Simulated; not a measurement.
# SnS2/SnS2 (1T bilayer): the gap up the ladder of methods, part 2 of 2

What gap does each level of theory give for SnS2/SnS2 (1T bilayer), and in what time?

Density functionals, hybrids and G0W0, plane waves, PAW. Known limits of the many-body steps: finite bands, screening cutoff and k mesh; no spin-orbit coupling in G0W0.

So far. Step 3 (LDA+SOC on the 6×6×1 mesh): Over mesh and listed points the gap is 1.183 eV, from k = (0.150, 0.000, 0.000) to k = (0.500, 0.000, 0.000). The least direct gap found is 1.413 eV, at k = (0.500, 0.000, 0.000). On the 6×6×1 mesh alone the same run gives 1.185 eV, so that mesh misses an edge of LDA+SOC: 1.185 − 1.183 = +0.002 eV.

## Step 5: G0W0@LDA, 6×6×1 mesh, 683 empty bands, screening to 75 eV, PAW set soft_1 files

G0W0 replaces the xc potential by a self-energy built once from the orbitals of the start. Levels are corrected in the window of bands that the input names, at points of the mesh.

This step: G0W0 on LDA, plane waves, PAW; PAW set soft_1.

Contents of input.yaml:

```yaml
crystal:
  lattice:
    - [3.6253644317, 0.0, 0.0]
    - [-1.8126822159, 3.1396576958, 0.0]
    - [0.0, 0.0, 40.7]
  atoms:
    - { symbol: Sn, position: [0.0, 0.0, 0.4284781192] }
    - { symbol: S, position: [0.3333333333, 0.6666666667, 0.4644978427] }
    - { symbol: S, position: [0.6666666667, 0.3333333333, 0.3925396958] }
    - { symbol: Sn, position: [0.3333333333, 0.6666666667, 0.5715218808] }
    - { symbol: S, position: [0.6666666667, 0.3333333333, 0.6074603042] }
    - { symbol: S, position: [0.0, 0.0, 0.5355021573] }
  periodic: [true, true, false]
kpoints:
  mp_grid: { grid: [6, 6, 1] }
hamiltonian:
  xc: lda
  pseudopotentials: { kind: paw, paw: { folder: soft_1 }, xc_functional: pbe }
scf:
  occupations: { method: fixed }
  convergence: { dr2_threshold: 1.0e-10 }
gw:
  n_empty_bands: 683
  ecut_chi: 75.0
  qp_bands: [v2, c2]
  qp_kpoints: band_edges
  screening: { model: contour_deformation }
```

Command:

```console
$ dft run input.yaml --threads 4 --pin off --max-ram 17510MiB --backend cpu --events-out ev --progress --plain --runs-dir out
```

Numbers of over 12 decimals in the logs are rounded to 6 here.

The program printed:

```text
[...]
Crystal: 6 atoms, lattice volume = 463.264 Å³
Basis set: ecut = 420 eV, 8933 PW (Γ)
Bands: 32, of which v1, the nominal top of the filled ones, is band 26 counted from 1 (25 counted from 0)
Symmetry: 12 space group operations
[...]
k-points: 7 of 36
[...]
1    28     -3.8829   -11.7457    -3.5677   -16.2570  0.7540    -2.9196    -2.9394  root
[...]
5    25     -7.5013   -17.8325     2.2733   -15.1061  0.7220    -7.9607    -7.9543  root
     5    26     -7.0724   -18.1873     2.1275   -15.6419  0.7304    -7.4945    -7.4903  root
     5    27     -4.6760   -11.1470    -3.2985   -15.3233  0.7590    -3.7832    -3.7983  root
     5    28     -4.2820   -11.5388    -3.4416   -15.8908  0.7522    -3.3526    -3.3715  root
[key lines of the parts left out:]
SCF converged after 13 iterations
Free energy (F): -15239.565122 eV
Fermi energy:    -6.851648 eV
```

It took 10 min on 4 threads of Arm Neoverse V1, shared host; peak memory 5.3 GiB.

This step gave:

| Property | Result |
| --- | --- |
| bands summed | 709 |
| plane waves in the screening matrix | 723 |
| G0W0 gap over the corrected points | 2.327 eV |
| k of the valence top | 0, 0.1667, 0 |
| k of the conduction bottom | 0, -0.5, 0 |
| starting gap on the mesh | 1.182 eV |
| Z at the valence top | 0.7357 |
| Z at the conduction bottom | 0.7708 |
| least direct G0W0 gap over the corrected points | 2.596 eV |

Over 6 of 7 irreducible mesh points the G0W0 gap is 2.327 eV, from k = (0.000, 0.167, 0.000) to k = (0.000, -0.500, 0.000). The LDA gap of this run on the mesh is 1.182 eV. The two states that bound the G0W0 gap lie that far apart at the start, so the correction of the gap is 2.327 − 1.182 = +1.145 eV.

## Step 6: The ladder

Each gap is the least one over the points named; times are wall times on shared hosts, not benchmarks. A G0W0 time includes the run's own self-consistent start. Runs with listed points see these and the mesh alone, so an edge that moves elsewhere is missed. Rows marked * are further runs, not shown as steps, whose inputs differ from the G0W0 step on the same start in the columns given; solver thresholds can differ too. Symmetry makes (0.500, 0.000, 0.000) and (0.000, -0.500, 0.000) one point.

| level | mesh | files, cutoff | bands summed, screening | points | gap (eV) | valence top | conduction bottom | least direct gap (eV) | time |
| --- | --- | --- | --- | --- | --- | --- | --- | --- | --- |
| LDA | 6×6×1 | soft_1 PAW, 420 eV | - | mesh and path | 1.180 | (0.150, 0.000, 0.000) | (0.500, 0.000, 0.000) | 1.420 | 7.2 s |
| LDA+SOC | 6×6×1 | soft_1 PAW, 420 eV | - | mesh and listed points | 1.183 | (0.150, 0.000, 0.000) | (0.500, 0.000, 0.000) | 1.413 | 32 s |
| HSE06 | 6×6×1 | soft_1 PAW, 420 eV | - | mesh and listed points | 2.200 | (0.150, 0.000, 0.000) | (0.500, 0.000, 0.000) | 2.464 | 2.6 min |
| G0W0@LDA* | 6×6×1 | soft_1 PAW, 420 eV | 302, 41 eV | 6 of 7 irreducible mesh points | 2.300 | (0.000, 0.167, 0.000) | (0.000, -0.500, 0.000) | 2.585 | 1.8 min |
| G0W0@LDA | 6×6×1 | soft_1 PAW, 420 eV | 709, 75 eV | 6 of 7 irreducible mesh points | 2.327 | (0.000, 0.167, 0.000) | (0.000, -0.500, 0.000) | 2.596 | 10 min |

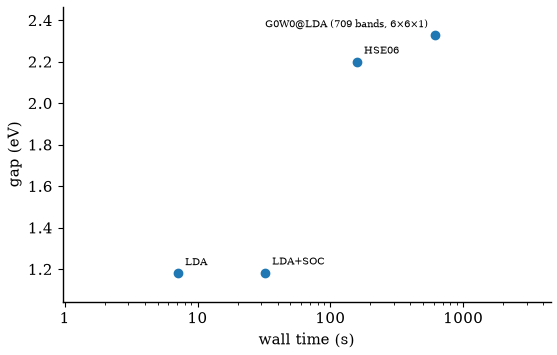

Gap against wall time for the runs shown as steps.

## Step 7: Summary of results

| Property | Result |
| --- | --- |
| LDA, over mesh and path | 1.180 eV |
| LDA+SOC, over mesh and listed points | 1.183 eV |
| HSE06, over mesh and listed points | 2.200 eV |
| G0W0@LDA (709 bands, 6×6×1), over 6 of 7 irreducible mesh points | 2.327 eV |
| known limits | finite bands, screening cutoff and k mesh; no spin-orbit coupling in G0W0 |

What this shows: The rows run from 1.180 eV (LDA) to 2.327 eV (G0W0@LDA (709 bands, 6×6×1)). They differ in bands and screening cutoff of G0W0 and the points over which the gap was sought as well as in level, so only pairs that share these are like for like. LDA+SOC against LDA: 1.183 − 1.180 = +0.003 eV, with the same mesh, set of files (read in its fully relativistic form for the spin-orbit run) and cutoff, and both edges at the same k points. The spin-orbit run sees mesh and listed points alone, so its gap is an upper bound: the coupling can move an edge off these points, and the change over the zone, its sign included where it is small, is not known. HSE06 against LDA: 2.200 − 1.180 = +1.020 eV, with the same mesh, files and cutoff, and both edges at the same k points. G0W0@LDA (709 bands, 6×6×1) moves the gap of its own start on the mesh by 2.327 − 1.182 = +1.145 eV, between the same two levels. Over mesh and path, LDA puts the valence top at k = (0.150, 0.000, 0.000), where no G0W0 correction was computed. The G0W0 gap over the whole zone is therefore not known from this run; at its settings it can only be equal to or under the 2.327 eV found, and no correction is carried over from another point. For the start itself the gap is 1.180 eV over mesh and path and 1.182 eV on the mesh of the G0W0 run. What spin-orbit coupling does to the G0W0 levels was not computed, so no sum with the G0W0 gap is formed. For G0W0@LDA: from 302 bands and 41 eV to 709 bands and 75 eV the gap moves by 2.327 − 2.300 = +0.027 eV; bands and screening cutoff rise together, so their parts are not told apart. Two runs can't test a law of convergence, so the limit is not known. The G0W0 runs are scalar-relativistic. No pair of G0W0 runs that differ in the mesh alone is shown (6×6×1 is a supercell whose nearest images lie 22 Å apart), so the error from the mesh is not known here. G0W0 is shown with one set of atomic data (soft_1 PAW), so the error from the files is not known here.

[Paths, hosts, dates, memory and timing lines, banners, echoed tables and standing remarks are left out of the program output.]

[Logs are printed without paths, hosts, clocks, repeated set-up lines and the standing remarks that a program may print on its own settings, such as how far it seeks lower states.]

[Runs of the session that timed out or met a known fault of the program may be left out.]

[Cells called generated may have been cut or substituted from an entry of the Crystallography Open Database or the Materials Project.]

[Hosts, paths, dates, database ids (printed as entryN), source tags and the programs' standing remarks are cut or masked in the printed files.]
